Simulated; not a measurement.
# Al2NF3: the cost of one run

Program: an electronic-structure code. Level of theory: DFT PBE, scalar-relativistic, plane waves, PAW. These are calculated values, not measurements.

2 further runs of the same task are left out: 1 that didn't finish, 1 set aside as unsound or not needed.

### 1 The structure to begin with

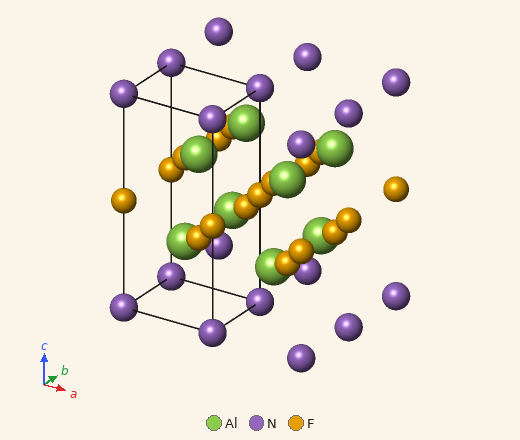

The starting structure, seen slightly off an axis (aluminium green, nitrogen purple, fluorine amber). 2×2×1 cells are drawn. Atoms on the faces are drawn again on the opposite ones.

Coordinates:

```cif
data_structure
_symmetry_space_group_name_H-M 'P 1'
_symmetry_Int_Tables_number 1
_cell_length_a 3.9520
_cell_length_b 3.9520
_cell_length_c 6.2956
_cell_angle_alpha 90.000
_cell_angle_beta 90.000
_cell_angle_gamma 120.000
_cell_volume 85.15
loop_
_atom_site_label
_atom_site_type_symbol
_atom_site_fract_x
_atom_site_fract_y
_atom_site_fract_z
_atom_site_occupancy
Al1 Al 0.33333 0.66667 0.25219 1
Al2 Al 0.66667 0.33333 0.74781 1
N1 N 0.00000 0.00000 0.00000 1
F1 F 0.33333 0.66667 0.64400 1
F2 F 0.66667 0.33333 0.35600 1
F3 F 0.00000 0.00000 0.50000 1
```

The cell is invented: species swapped into a database cell of Li3PrBi2 (P-3m1, No. 164), with F on the Li sites, N on the Pr sites and Al on the Bi sites. The dimensions are guesses.

### 2 A first look at the guess

File input.yaml:

```yaml
crystal:
  lattice:
    - [3.95197808, 0.0, 0.0]
    - [-1.97598904, 3.42251341, 0.0]
    - [0.0, 0.0, 6.29563063]
  atoms:
    - { symbol: Al, position: [0.33333333, 0.66666667, 0.25218999] }
    - { symbol: Al, position: [0.66666667, 0.33333333, 0.74781001] }
    - { symbol: "N", position: [0.0, 0.0, 0.0] }
    - { symbol: F, position: [0.33333333, 0.66666667, 0.64399999] }
    - { symbol: F, position: [0.66666667, 0.33333333, 0.35600001] }
    - { symbol: F, position: [0.0, 0.0, 0.5] }
basis:
  ecutwfc: 420
kpoints:
  mp_grid: { grid: [6, 6, 4] }
hamiltonian:
  xc: pbe
scf:
  occupations: { method: gaussian, width: 0.1 }
  lower_state_search: "off"
output:
  forces: true
  stress: true
  eigenvalues: true
```

Run with:

```
$ dft run input.yaml --threads 1 --pin off --max-ram 2560MiB --backend cpu --events-out ev --progress --plain --runs-dir out
```

What time and memory should one allow on 1 thread of Intel Xeon at 2.50GHz (Skylake/Cascade Lake), shared host?

About 5.1 s, with a peak of 0.36 GiB.
